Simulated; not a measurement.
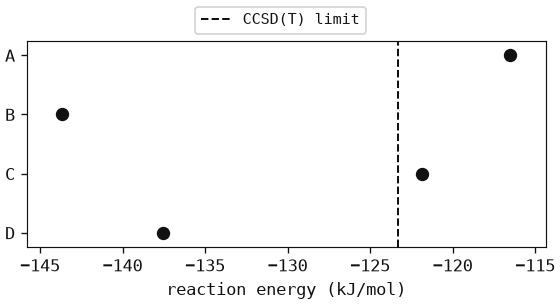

Electronic reaction energy of CH₇BOSi (BC[SiH2]O) → CH₇BOSi (BO[SiH2]C) (SMILES in brackets) at several levels (functionals in def2-TZVPP unless a basis is named), isolated molecules at PBE0-D4 triple-zeta geometries, minima by their frequencies, no zero-point or thermal terms. The line is frozen-core CCSD(T) at the basis limit (MP2 extrapolated from triple and quadruple zeta, plus CCSD(T) less MP2 in a smaller set). PBE-QIDH holds a correlation term that converges slowly with the basis, so part of the distance to the limit is basis error. No dispersion term is added to PBE-QIDH. The distance of MP2/def2-SVP to the limit includes basis error.

The letters stand for HF/def2-QZVPP, MP2/def2-SVP, PBE-QIDH and revPBE-D4. Which is which?

A: revPBE-D4 (−116.5 kJ/mol); B: MP2/def2-SVP (−143.6 kJ/mol); C: PBE-QIDH (−121.9 kJ/mol); D: HF/def2-QZVPP (−137.5 kJ/mol).

Known limits of this run: one conformer of each flexible molecule.
